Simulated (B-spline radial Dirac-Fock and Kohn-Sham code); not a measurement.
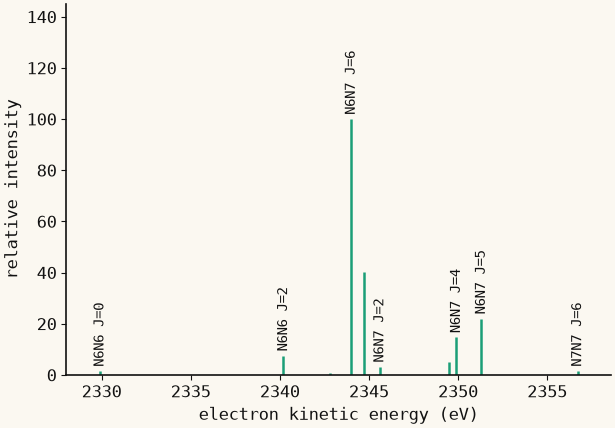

The Auger multiplet of an M4 hole with both final holes in N67, lines labelled by the leading pair of holes and J, as sticks. Kinetic energies count from the vacuum level; very weak lines are left out. Lines are named by their largest jj component, which in light atoms can differ from the customary names. It refers to the ion Po⁴⁺, configuration [Xe] 4f14 5d10 6s2. Level of theory: Dirac–Fock ΔSCF energies in intermediate coupling of the two holes, Coulomb rates, valence shells as spectators; calculated with a B-spline radial code.

Which line is strongest?

M4-N6N7 J=6 at 2.344 keV, 51 % of the multiplet.
